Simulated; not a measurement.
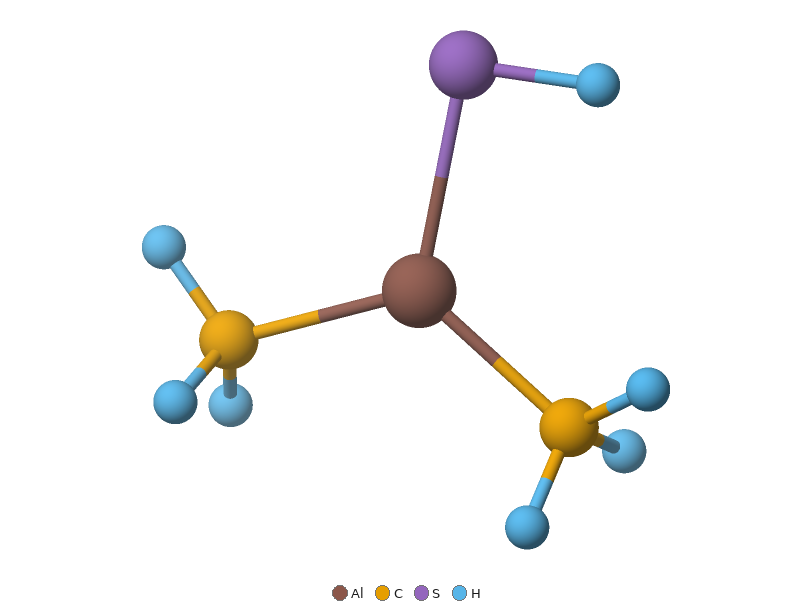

Every bond is drawn as one stick, whatever its order.

Computed geometry: PBE0-D4/def2-TZVP optimisation.

> Which formula does it have?

C2H7AlS, 11 atoms: 2 carbon, 7 hydrogen, 1 aluminium and 1 sulfur.

> What is the point group of this geometry?

C1.

> How many bonds of each kind are drawn?

6 C–H, 2 C–Al, 1 Al–S, 1 S–H. Sticks follow a distance rule.

The PBE0-D4/def2-TZVP relaxation behind this (11 atoms in its input) needed 36 s (wall time) on 8 threads of Arm Neoverse V1. The host was shared with other jobs. The program was a development build.
